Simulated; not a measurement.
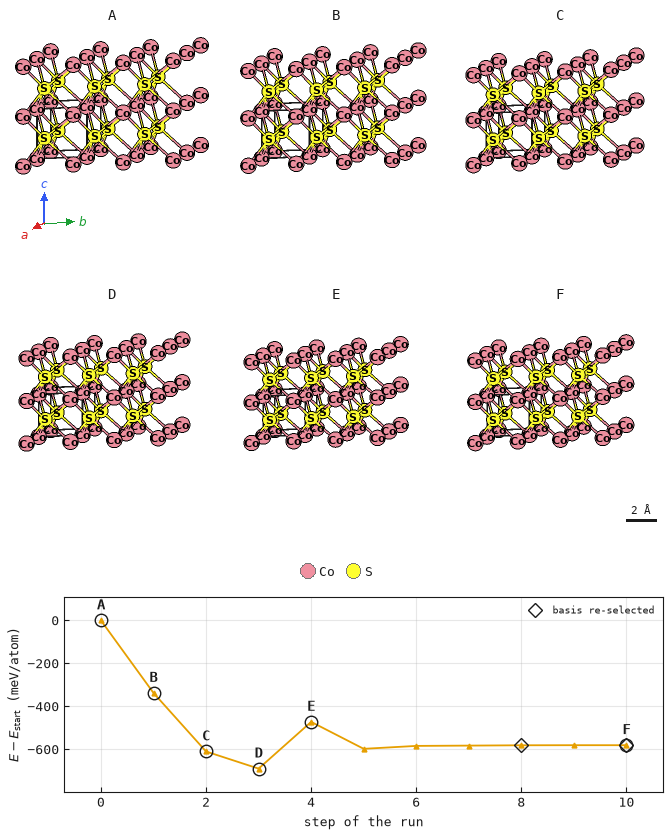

Frames of a relaxation of a crystal of CoS (a generated structure, set up in P-6m2), marked on the history of the run. Style: ball-and-stick. Shown: the cell of the calculation, repeated 2 × 3 × 2 with one cell outlined, slightly off an axis.

The run lets cell and atoms move.

Theory: Kohn-Sham DFT of a periodic cell, LDA, built-in PAW.

Input
```yaml
crystal:
  lattice:
    - [3.45552284, 0.0, 0.0]
    - [-1.72776142, 2.99257056, 0.0]
    - [0.0, 0.0, 3.37241909]
  atoms:
    - { symbol: Co, position: [0.0, 0.0, 0.0], spin: 2.0 }
    - { symbol: S, position: [0.6666666667, 0.3333333333, 0.5] }
hamiltonian:
  xc: lda
  pseudopotentials: { kind: paw }
magnetization:
  spin_polarized: true
kpoints:
  mp_grid: { grid: [7, 7, 6] }
scf:
  occupations: { method: fermi_dirac, width: 0.05 }
output:
  forces: true
  stress: true
  eigenvalues: true
relax:
  f_tol: 0.01
  max_steps: 40
  cell: { stress_tol: 0.05, p_target: 30.0 }
```

Run as
```bash
dft run input.yaml --threads 2 --pin off --max-ram 5632MiB --backend cpu --events-out ev --progress --plain --runs-dir out
```

### Describe the path.

After 8 accepted moves (10 points after the start) the energy has fallen by 581 meV per atom. With the target pressure of 30 GPa, the enthalpy E + pV changes by −1895 meV per atom. All forces vanish by symmetry, so only the cell relaxes. The pressure goes from −24.24 to 30.00 GPa. The SCF was repeated twice at an unchanged geometry on a basis and grid sized afresh for the cell, which shifted the energy by 1.5 meV per atom at most. The atoms keep their places relative to the cell (all moves are under 0.005 Å). The volume changes by −40.3 %, with a = b 3.456 → 2.935 Å (−15.1 %), c 3.372 → 2.792 Å (−17.2 %). Among the contacts that change: S–S 3.372 → 2.792 Å, S–S 3.456 → 2.935 Å, Co–S 2.612 → 2.196 Å. The space group stays P-6m2 (No. 187). The program noted that the starting moments weren't kept. Cost: 36 s on 2 threads of Intel(R) Xeon(R) Platinum 8175M CPU @ 2.50GHz (Skylake/Cascade Lake), on a shared host, peak memory 0.39 GiB. From step 0 to 1: volume −12.8 %, energy −337 meV per atom. From step 1 to 2: volume −13.0 %, energy −272 meV per atom. From step 2 to 3: volume −13.5 %, energy −79.7 meV per atom. From step 3 to 4: volume −13.1 %, energy +218 meV per atom. From step 4 to 10: volume +4.7 %, energy −109 meV per atom.

Limits of the set-up: only the magnetic order of this start and cell was tried (total moment 0.0 μB per cell).
